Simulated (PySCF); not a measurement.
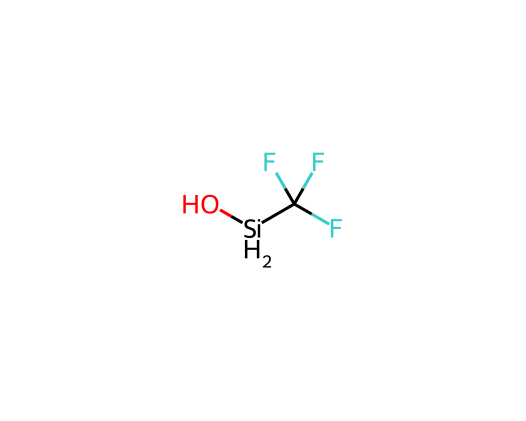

Simulated data, not a measurement (program: PySCF).

Skeletal drawing of a molecule.

Transcribe the drawing into SMILES.

O[SiH2]C(F)(F)F

What is the molecular formula?

CH3F3OSi.

An optimisation with PBE0-D3(BJ)/def2-SVP gave a structure of which point group?

C1.

The PBE0-D3(BJ)/def2-SVP geometry optimisation behind this (9 atoms in its input) took 2.8 min of wall time on one thread (processor not recorded).
